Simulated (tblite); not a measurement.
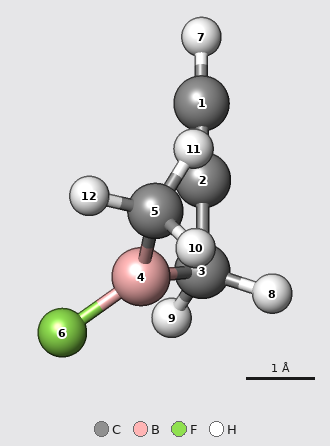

Fig. 1: The starting structure (ball-and-stick view, seen at an oblique angle; atoms are numbered from 1 in the order of the input). Bond lengths as drawn: B–C 1.58 to 1.59 Å, B–F 1.43 Å, C–C 1.22 to 1.45 Å and C–H 1.06 to 1.13 Å.

## Geometry relaxation, with input and output: C₄H₆BF (part 1 of 2)

System: C₄H₆BF.
Method: GFN2-xTB geometry optimisation, gas phase (tblite 0.8.0).

It belongs to a series of runs on one base structure; here: constitutional isomer.

**The input**
```
{"job": {"kind": "relax", "xc": "GFN2-xTB", "basis": "xTB"}, "charge": 0, "multiplicity": 1}
C      2.246200    -1.182000    -0.240600
C      1.520100    -0.198000    -0.309800
C      0.663700     0.972200    -0.354900
B     -0.688700     0.725700     0.441900
C     -1.615800    -0.514700     0.138500
F     -0.994200     1.512000     1.593600
H      2.866800    -2.038800    -0.198000
H      0.392500     1.240800    -1.412100
H      1.150800     1.816400     0.150400
H     -2.428100    -0.158800    -0.520900
H     -1.036600    -1.323100    -0.390800
H     -2.075400    -0.852400     1.076700
```

The first line tells a small driver script what to run in tblite; the rest is the geometry in Å.

Command:
```bash
OMP_NUM_THREADS=1 python <driver script> task.json out
```

**Log**
```
step      E/eV     max force
  0    -477.33595    2.700
  1    -477.35951    7.503
  2    -477.58853    1.574
  3    -477.62590    0.820
  4    -477.65358    0.296
  5    -477.66914    0.249
  6    -477.67416    0.204
  7    -477.68129    0.160
  8    -477.68421    0.132
  9    -477.68617    0.106
 10    -477.68713    0.077
 11    -477.68776    0.060
 12    -477.68814    0.051
 13    -477.68842    0.044
 14    -477.68865    0.045
 15    -477.68893    0.053
 16    -477.68931    0.067
 17    -477.68974    0.061
 18    -477.69006    0.041
 19    -477.69023    0.035
 20    -477.69036    0.038
 21    -477.69053    0.041
 22    -477.69073    0.041
 23    -477.69091    0.039
 24    -477.69107    0.040
 25    -477.69129    0.046
 26    -477.69164    0.064
 27    -477.69212    0.075
 28    -477.69264    0.078
 29    -477.69311    0.077
 30    -477.69358    0.076
 31    -477.69408    0.069
 32    -477.69450    0.048
 33    -477.69475    0.047
 34    -477.69493    0.042
 35    -477.69514    0.043
 36    -477.69537    0.043
 37    -477.69554    0.028
 38    -477.69563    0.029
 39    -477.69570    0.029
 40    -477.69582    0.035
 41    -477.69597    0.042
 42    -477.69613    0.035
 43    -477.69627    0.030
 44    -477.69640    0.032
 45    -477.69659    0.042
 46    -477.69684    0.055
 47    -477.69716    0.061
 48    -477.69753    0.059
 49    -477.69796    0.060
 50    -477.69852    0.067
 51    -477.69919    0.071
 52    -477.69966    0.089
 53    -477.70001    0.098
 54    -477.70048    0.087
 55    -477.70131    0.105
 56    -477.70252    0.157
 57    -477.70435    0.221
 58    -477.70641    0.196
 59    -477.70329    0.432
 60    -477.70921    0.090
 61    -477.71027    0.091
 62    -477.71148    0.304
 63    -477.71372    0.092
 64    -477.71473    0.087
 65    -477.71705    0.174
 66    -477.71815    0.098
 67    -477.71914    0.117
 68    -477.72059    0.124
 69    -477.72097    0.080
 70    -477.72134    0.077
 71    -477.72158    0.068
 72    -477.72180    0.060
 73    -477.72202    0.106
 74    -477.72221    0.045
 75    -477.72237    0.030
 76    -477.72247    0.030
 77    -477.72260    0.036
 78    -477.72275    0.041
 79    -477.72284    0.035
 80    -477.72290    0.022
 81    -477.72294    0.017
 82    -477.72299    0.016
 83    -477.72305    0.014
 84    -477.72312    0.018
 85    -477.72319    0.023
 86    -477.72325    0.026
 87    -477.72332    0.024
 88    -477.72345    0.024
 89    -477.72360    0.039
 90    -477.72375    0.021
 91    -477.72384    0.025
 92    -477.72389    0.009
```

**Trajectory as extended XYZ (Å, eV, eV/Å), 18 of the 93 frames kept, from step=0 to step=92**
```
12
Properties=species:S:1:pos:R:3:forces:R:3 step=0 energy=-477.33595
C     2.2462   -1.1820   -0.2406   -1.5530   2.0330  -0.1690
C     1.5201   -0.1980   -0.3098    1.6120  -2.0960   0.0200
C     0.6637    0.9722   -0.3549   -0.5250   0.6020   0.0150
B    -0.6887    0.7257    0.4419   -0.4760   0.4330   2.0580
C    -1.6158   -0.5147    0.1385    0.2150   0.1490  -0.2700
F    -0.9942    1.5120    1.5936    0.6050  -1.2850  -2.2960
H     2.8668   -2.0388   -0.1980   -0.2310   0.3580  -0.0140
H     0.3925    1.2408   -1.4121    0.5370  -0.1980   0.7710
H     1.1508    1.8164    0.1504    0.3010  -0.0720  -0.4870
H    -2.4281   -0.1588   -0.5209    0.2610  -0.4370   0.2320
H    -1.0366   -1.3231   -0.3908   -0.8640   0.7430   0.6690
H    -2.0754   -0.8524    1.0767    0.1170  -0.2290  -0.5280
12
Properties=species:S:1:pos:R:3:forces:R:3 step=5 energy=-477.66914
C     2.2225   -1.1569   -0.2450    0.0460  -0.0990  -0.0010
C     1.5187   -0.1917   -0.3152   -0.0320   0.0990   0.0380
C     0.6529    0.9752   -0.3263    0.1800   0.1350  -0.0510
B    -0.6763    0.6986    0.4856    0.0270   0.0900   0.1240
C    -1.6179   -0.4937    0.1452   -0.1180  -0.1650  -0.0200
F    -0.9739    1.4806    1.5118    0.0200   0.0870  -0.0330
H     2.8444   -2.0036   -0.2006   -0.0540   0.1000  -0.0340
H     0.4271    1.2277   -1.3681    0.0320  -0.0360   0.0370
H     1.1854    1.8191    0.1125    0.1890   0.0680  -0.0510
H    -2.4219   -0.1843   -0.5151   -0.1220   0.0380  -0.0520
H    -1.0831   -1.2903   -0.3560   -0.0020  -0.1580  -0.0550
H    -2.0768   -0.8814    1.0450   -0.1660  -0.1590   0.0970
12
Properties=species:S:1:pos:R:3:forces:R:3 step=11 energy=-477.68776
C     2.2165   -1.1545   -0.2467    0.0140   0.0030  -0.0010
C     1.5258   -0.1788   -0.3055    0.0270  -0.0040   0.0190
C     0.6683    0.9925   -0.3187    0.0250  -0.0240  -0.0120
B    -0.6730    0.6963    0.4935    0.0310   0.0190   0.0010
C    -1.6295   -0.5096    0.1511    0.0240   0.0130   0.0100
F    -0.9732    1.4989    1.5028   -0.0410  -0.0130  -0.0350
H     2.8415   -1.9963   -0.2090   -0.0150   0.0150  -0.0230
H     0.4370    1.2250   -1.3639    0.0160   0.0120   0.0360
H     1.2279    1.8357    0.0971   -0.0500  -0.0240  -0.0230
H    -2.4327   -0.1855   -0.5116    0.0190   0.0140   0.0260
H    -1.1014   -1.3123   -0.3571   -0.0380  -0.0060   0.0110
H    -2.1059   -0.9123    1.0419   -0.0110  -0.0060  -0.0110
12
Properties=species:S:1:pos:R:3:forces:R:3 step=16 energy=-477.68931
C     2.2218   -1.1545   -0.2475    0.0090   0.0030  -0.0070
C     1.5346   -0.1767   -0.3000    0.0020   0.0020  -0.0190
C     0.6731    0.9894   -0.3175   -0.0370   0.0210   0.0310
B    -0.6684    0.6948    0.4939   -0.0430  -0.0520  -0.0010
C    -1.6269   -0.5113    0.1552   -0.0160  -0.0120  -0.0020
F    -0.9868    1.5030    1.4926    0.0010   0.0190  -0.0290
H     2.8423   -1.9979   -0.2177    0.0310  -0.0310  -0.0070
H     0.4417    1.2270   -1.3601    0.0000  -0.0280  -0.0190
H     1.2229    1.8377    0.0939    0.0230   0.0310   0.0390
H    -2.4287   -0.1766   -0.5040    0.0130   0.0180   0.0040
H    -1.1125   -1.3202   -0.3563   -0.0030   0.0060   0.0020
H    -2.1119   -0.9153    1.0413    0.0210   0.0230   0.0070
12
Properties=species:S:1:pos:R:3:forces:R:3 step=22 energy=-477.69073
C     2.2313   -1.1538   -0.2528    0.0080  -0.0050  -0.0090
C     1.5444   -0.1749   -0.2993   -0.0010  -0.0090   0.0180
C     0.6757    0.9876   -0.3094    0.0240  -0.0240  -0.0090
B    -0.6700    0.6881    0.4920    0.0250   0.0210   0.0100
C    -1.6281   -0.5155    0.1584   -0.0080   0.0050  -0.0050
F    -1.0028    1.5139    1.4714   -0.0150   0.0230   0.0030
H     2.8494   -2.0008   -0.2302    0.0070   0.0190  -0.0080
H     0.4455    1.2176   -1.3547    0.0000   0.0180   0.0060
H     1.2190    1.8409    0.1051   -0.0070  -0.0260   0.0000
H    -2.4249   -0.1637   -0.4966   -0.0370  -0.0110  -0.0130
H    -1.1252   -1.3281   -0.3563    0.0100  -0.0100  -0.0060
H    -2.1132   -0.9120    1.0465   -0.0060  -0.0020   0.0150
12
Properties=species:S:1:pos:R:3:forces:R:3 step=27 energy=-477.69212
C     2.2477   -1.1551   -0.2680    0.0090  -0.0020   0.0110
C     1.5557   -0.1797   -0.2913   -0.0120  -0.0280  -0.0240
C     0.6829    0.9766   -0.2983   -0.0420   0.0190   0.0240
B    -0.6720    0.6903    0.4904   -0.0690  -0.0200  -0.0230
C    -1.6348   -0.5145    0.1591   -0.0130   0.0000   0.0140
F    -1.0251    1.5424    1.4413    0.0010  -0.0220  -0.0260
H     2.8709   -1.9966   -0.2504    0.0400  -0.0310  -0.0080
H     0.4499    1.2122   -1.3422    0.0290   0.0220   0.0090
H     1.2195    1.8282    0.1250    0.0300   0.0200  -0.0130
H    -2.4394   -0.1649   -0.4903    0.0200  -0.0110   0.0250
H    -1.1399   -1.3343   -0.3556    0.0030   0.0510   0.0250
H    -2.1142   -0.9055    1.0543    0.0030   0.0010  -0.0140
12
Properties=species:S:1:pos:R:3:forces:R:3 step=32 energy=-477.69450
C     2.2797   -1.1593   -0.2896   -0.0050   0.0080   0.0200
C     1.5650   -0.1992   -0.2862   -0.0230  -0.0010  -0.0130
C     0.6894    0.9581   -0.2745    0.0260  -0.0090  -0.0280
B    -0.6907    0.6954    0.4788    0.0390   0.0280   0.0030
C    -1.6523   -0.5112    0.1652    0.0090  -0.0020   0.0060
F    -1.0655    1.5859    1.3845   -0.0290   0.0050   0.0040
H     2.9189   -1.9917   -0.2879   -0.0240   0.0310  -0.0090
H     0.4685    1.2137   -1.3167    0.0150   0.0060  -0.0230
H     1.2296    1.8064    0.1551    0.0010  -0.0360   0.0250
H    -2.4664   -0.1728   -0.4757   -0.0150   0.0140   0.0020
H    -1.1573   -1.3291   -0.3477    0.0200  -0.0250  -0.0030
H    -2.1177   -0.8968    1.0688   -0.0140  -0.0170   0.0160
12
Properties=species:S:1:pos:R:3:forces:R:3 step=38 energy=-477.69563
C     2.2888   -1.1576   -0.2909   -0.0110  -0.0040  -0.0090
C     1.5601   -0.2085   -0.2903   -0.0030  -0.0020   0.0010
C     0.6913    0.9524   -0.2716   -0.0020  -0.0010   0.0070
B    -0.6957    0.6999    0.4739   -0.0090   0.0060  -0.0120
C    -1.6558   -0.5114    0.1698    0.0030  -0.0100   0.0020
F    -1.0875    1.6038    1.3598    0.0130   0.0060  -0.0150
H     2.9332   -1.9847   -0.3050   -0.0090  -0.0030   0.0080
H     0.4834    1.2193   -1.3144    0.0010   0.0240   0.0170
H     1.2380    1.7871    0.1753   -0.0050   0.0020  -0.0020
H    -2.4754   -0.1738   -0.4655    0.0120  -0.0030  -0.0050
H    -1.1599   -1.3301   -0.3423   -0.0040  -0.0120  -0.0050
H    -2.1192   -0.8970    1.0752    0.0130  -0.0030   0.0120
12
Properties=species:S:1:pos:R:3:forces:R:3 step=43 energy=-477.69627
C     2.2919   -1.1591   -0.2992   -0.0020  -0.0150  -0.0060
C     1.5564   -0.2156   -0.2920    0.0050   0.0060  -0.0130
C     0.6923    0.9476   -0.2648    0.0190   0.0160  -0.0060
B    -0.7021    0.7026    0.4651    0.0200  -0.0090  -0.0020
C    -1.6568   -0.5160    0.1741    0.0040   0.0080  -0.0020
F    -1.1021    1.6257    1.3271   -0.0220  -0.0020  -0.0040
H     2.9414   -1.9817   -0.3165   -0.0090  -0.0200   0.0060
H     0.4955    1.2356   -1.3037   -0.0070   0.0050  -0.0070
H     1.2420    1.7722    0.1957    0.0000   0.0210   0.0210
H    -2.4781   -0.1772   -0.4583   -0.0180  -0.0210   0.0100
H    -1.1671   -1.3378   -0.3394    0.0110   0.0090   0.0130
H    -2.1122   -0.8969    1.0859   -0.0010   0.0000  -0.0090
12
Properties=species:S:1:pos:R:3:forces:R:3 step=49 energy=-477.69796
C     2.2836   -1.1701   -0.3177   -0.0010   0.0150   0.0110
C     1.5553   -0.2203   -0.3095    0.0300   0.0350   0.0190
C     0.7031    0.9523   -0.2558    0.0030  -0.0260   0.0010
B    -0.7061    0.7061    0.4458   -0.0040   0.0430   0.0000
C    -1.6521   -0.5239    0.1811   -0.0050  -0.0120  -0.0040
F    -1.1376    1.6585    1.2608   -0.0150   0.0000   0.0040
H     2.9343   -1.9936   -0.3266   -0.0540   0.0090  -0.0240
H     0.5175    1.2823   -1.2856    0.0230  -0.0100   0.0260
H     1.2501    1.7584    0.2442   -0.0050  -0.0410  -0.0320
H    -2.4889   -0.2023   -0.4387   -0.0180   0.0020  -0.0190
H    -1.1657   -1.3497   -0.3261    0.0420  -0.0180  -0.0220
H    -2.0924   -0.8984    1.1020    0.0050   0.0030   0.0390
```

The GFN2-xTB geometry optimisation behind this (12 atoms in its input) took 0.38 s (wall time) on one thread of Arm Neoverse V1, with a peak memory of 0.18 GiB. The host was shared, so the time is rough.
